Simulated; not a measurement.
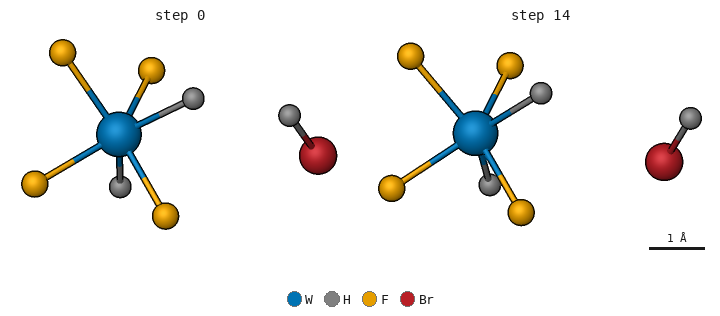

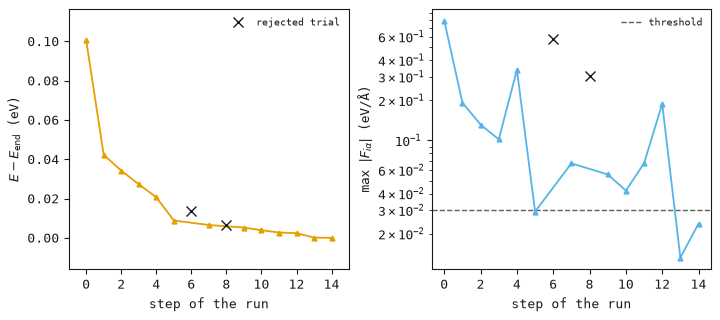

First and last geometry of a relaxation of WH$_{3}$BrF$_{4}$, with the history of the run. Style: ball-and-stick. Shown face on.

The run was meant to prepare an end point of a later path (reaction) calculation, from a guessed geometry; whether the relaxed structure still is that end point isn't judged here.

Theory: RKS PBE/def2-SVP. (no spin polarisation; force threshold 0.03 eV/Å; at most 50 steps)

### Read the history and describe the run.

It converged. An H atom moves most after the best rigid fit: 0.77 Å. Largest moves by element: H 0.77 Å, Br 0.29 Å, F 0.24 Å, W 0.07 Å. Near-neighbour distances that change, for instance: Br–H 1.508 → 1.437 Å, H–W 1.721 → 1.714 Å. Bond angles that change, for instance: F–W–F 129.3° → 131.5°. Over 12 accepted moves (14 points after the start) the energy falls by 0.101 eV. Largest force component: 0.79 eV/Å at the start, 0.024 eV/Å at the end. The line search rejected the trial steps at points 6, 8 of the run, counted from 0. The forces were under the threshold at step 5 (counted from 0), but the run went on from there. Cost: 25 s on 4 threads of Arm Neoverse V2 (shared host), peak memory 0.2 GiB.
